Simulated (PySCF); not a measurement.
## Run report: C2H10P2Si2, NMR shielding calculation

System: C2H10P2Si2.
Method: GIAO revPBE/pcSseg-1 NMR shielding, non-relativistic, IEF-PCM chloroform (PySCF 2.14.0).

The geometry comes from this level: GFN2-xTB, coordinate held. Figures and captions count atoms from 1; the log counts them from 0 in places.

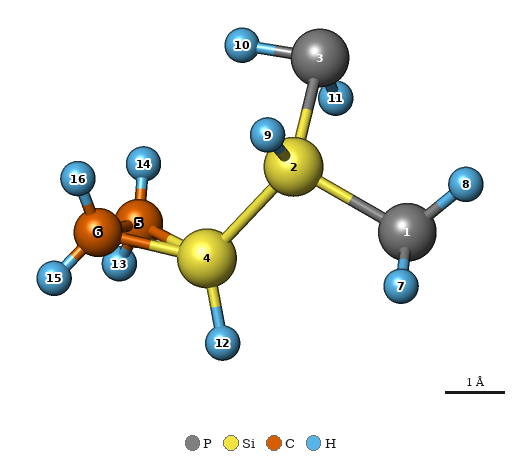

Figure 1. The structure (ball-and-stick view, seen at a tilt; atoms are numbered from 1 in the order of the input). Bond lengths as drawn: C–C 1.52 Å, C–H 1.08 Å, C–Si 1.90 Å, H–P 1.37 to 1.38 Å, H–Si 1.46 to 1.48 Å, P–Si 2.23 to 2.25 Å and Si–Si 2.32 Å.

## Input file
```
{"job": {"kind": "nmr", "xc": "revPBE", "basis": "pcSseg-1", "solvent": "chloroform", "every": 1, "pop": false}, "charge": 0, "multiplicity": 1}
P     -2.808178    -0.252524    -1.350551
Si    -1.344855     0.218940     0.260317
P     -1.498072    -1.507488     1.696264
Si     0.648278     0.488328    -0.896071
C      2.191391    -0.355902    -0.189049
C      2.145205     1.145560     0.063543
H     -3.034236     0.912583    -2.038282
H     -4.049969    -0.474831    -0.811352
H     -1.711978     1.389968     1.086117
H     -0.247671    -1.292882     2.243625
H     -1.018714    -2.451844     0.806054
H      0.722794     0.718301    -2.337730
H      2.977499    -0.697515    -0.845373
H      2.108020    -0.986778     0.685701
H      2.900512     1.730792    -0.438452
H      2.032164     1.450780     1.093676
```

The first line tells a small driver script what to run in PySCF; the rest is the geometry in Å.

Machine: 1 CPU thread, shared host.

Launched with:
```bash
OMP_NUM_THREADS=1 python <driver script> task.json out
```

## Output
```
coarse grid: 14872 points
cycle   1  E = -1343.4180957067  dE =  3.276e-01  |g| = 5.587e-01  |ddm| = 3.729e+00
cycle   2  E = -1343.1155788545  dE =  3.025e-01  |g| = 1.105e+00  |ddm| = 2.114e+00
cycle   3  E = -1343.5066936311  dE = -3.911e-01  |g| = 9.456e-02  |ddm| = 1.704e+00
cycle   4  E = -1343.5097552217  dE = -3.062e-03  |g| = 4.039e-02  |ddm| = 2.475e-01
cycle   5  E = -1343.5102416806  dE = -4.865e-04  |g| = 8.126e-03  |ddm| = 7.246e-02
cycle   6  E = -1343.5102593930  dE = -1.771e-05  |g| = 2.524e-03  |ddm| = 1.472e-02
cycle   7  E = -1343.5102612149  dE = -1.822e-06  |g| = 5.634e-04  |ddm| = 4.584e-03
final grid: 123840 points
cycle   8  E = -1343.5584555549  dE = -4.702e-05  |g| = 9.654e-03  |ddm| = 4.370e-02
cycle   9  E = -1343.5583935479  dE =  6.201e-05  |g| = 1.720e-02  |ddm| = 2.942e-02
cycle  10  E = -1343.5584773763  dE = -8.383e-05  |g| = 2.241e-03  |ddm| = 2.170e-02
cycle  11  E = -1343.5584787356  dE = -1.359e-06  |g| = 6.694e-04  |ddm| = 3.869e-03
cycle  12  E = -1343.5584788921  dE = -1.564e-07  |g| = 9.603e-05  |ddm| = 1.250e-03
cycle  13  E = -1343.5584788953  dE = -3.209e-09  |g| = 2.589e-05  |ddm| = 1.938e-04
cycle  14  E = -1343.5584788955  dE = -1.896e-10  |g| = 6.452e-06  |ddm| = 4.948e-05
```

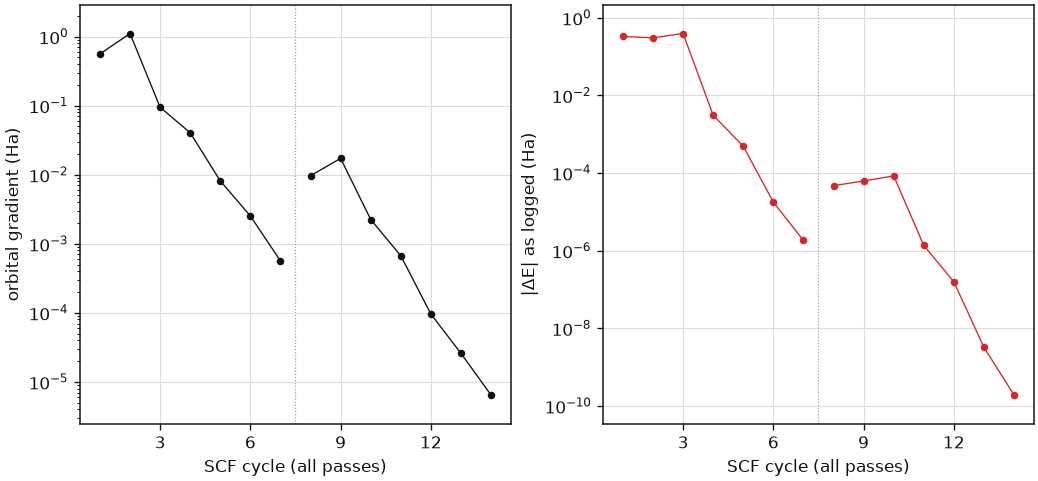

Figure 2. Convergence of the self-consistent field: orbital gradient and size of the energy change against the SCF cycle. The dotted line marks the change from a coarse to the final integration grid. The first 7 cycles use a coarse grid, the final grid takes over at cycle 8, and the field converges after 14 cycles in all.

```
converged SCF energy = -1343.5584788955

GIAO shielding tensors (ppm)
atom      isotropic    diamagn.    paramagn.     s11        s22        s33       span
  0 P      570.451     968.814    -398.364    488.593    582.833    639.927    151.333
  1 Si     399.102     881.617    -482.514    354.055    408.731    434.521     80.465
  2 P      597.790     968.436    -370.646    531.146    596.131    666.094    134.947
  3 Si     504.397     883.316    -378.918    379.328    403.842    730.022    350.694
  4 C      182.097     254.920     -72.823    159.687    180.744    205.861     46.174
  5 C      182.596     255.449     -72.853    161.817    182.026    203.946     42.129
  6 H       29.694      30.355      -0.661     23.791     27.289     38.002     14.211
  7 H       29.769      30.032      -0.263     23.787     27.037     38.483     14.696
  8 H       26.721      29.975      -3.254     23.151     24.311     32.700      9.549
  9 H       30.437      32.158      -1.720     24.308     29.075     37.929     13.621
 10 H       30.546      31.540      -0.994     26.124     27.945     37.568     11.444
 11 H       29.519      30.192      -0.673     22.528     27.095     38.934     16.406
 12 H       30.830      30.660       0.170     25.335     26.336     40.819     15.484
 13 H       31.036      33.151      -2.114     25.717     28.391     39.001     13.284
 14 H       30.865      30.246       0.619     25.423     26.129     41.043     15.620
 15 H       31.049      32.666      -1.617     25.662     28.061     39.425     13.763
```

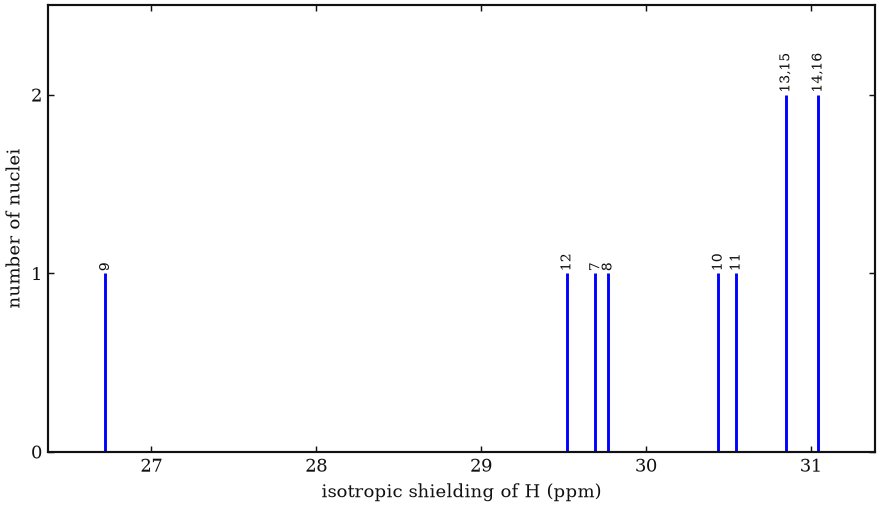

Figure 3. Isotropic shieldings of the hydrogen nuclei in this fixed geometry, labelled by atom number; shielding grows to the right, so chemical shift grows to the left. The least shielded is H9 (26.7 ppm), the most shielded H16 (31.0 ppm).

## Results in brief

| quantity | value |
| --- | --- |
| outcome | converged |
| total energy | −1343.558479 hartree |
| HOMO | −5.67 eV |
| LUMO | −1.37 eV |
| dipole moment | 1.27 D |
| isotropic shielding, P | 570.5 to 597.8 ppm |
| isotropic shielding, Si | 399.1 to 504.4 ppm |
| isotropic shielding, C | 182.1 to 182.6 ppm |
| isotropic shielding, H | 26.7 to 31.0 ppm |
| wall time | 18 s |
| peak memory | 0.86 GiB |

Hardware: one thread of Arm Neoverse V1. The machine was shared with other jobs.
